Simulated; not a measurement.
```sh
dft run in.yaml --threads 2 --pin off --events-out ev --progress --plain --max-ram 4352MiB
```

```yaml
crystal:
  periodic: [false, false, false]
  atoms:
    - {symbol: C, position_ang: [-0.572220, 0.573968, 0.264398]}
    - {symbol: Si, position_ang: [0.755908, -0.517839, -0.301132]}
    - {symbol: O, position_ang: [0.997287, -1.988780, 0.203900]}
    - {symbol: H, position_ang: [-0.123541, 1.475438, 0.701652]}
    - {symbol: H, position_ang: [-1.232192, 0.102114, 0.993724]}
    - {symbol: H, position_ang: [-1.154798, 0.902094, -0.605843]}
    - {symbol: H, position_ang: [1.761259, -0.140727, -1.300678]}
    - {symbol: H, position_ang: [0.499333, -2.497886, 0.853632]}
basis:
  gaussian: {orbitals: def2-TZVPP}
total_charge: 1
hamiltonian: {xc: pbe0, dispersion: d4}
output: {orbitals: {seedname: orbitals}}
```

What structure does this define?

Formula CH5OSi(+). Coordination: 1 C tetrahedral; 1 Si trigonal planar; 1 O bent.

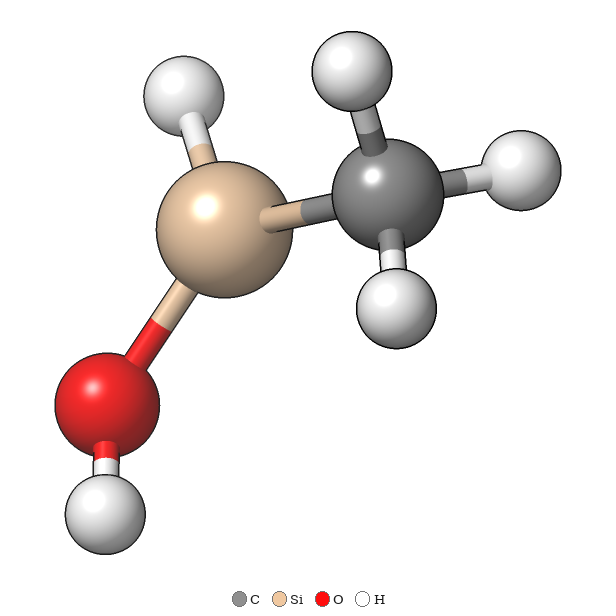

The PBE0-D4/def2-TZVPP run behind this (8 atoms in its input) took 2.2 s (wall time) on 2 threads of Arm Neoverse V2. The host was shared with other jobs. The program was a development build.
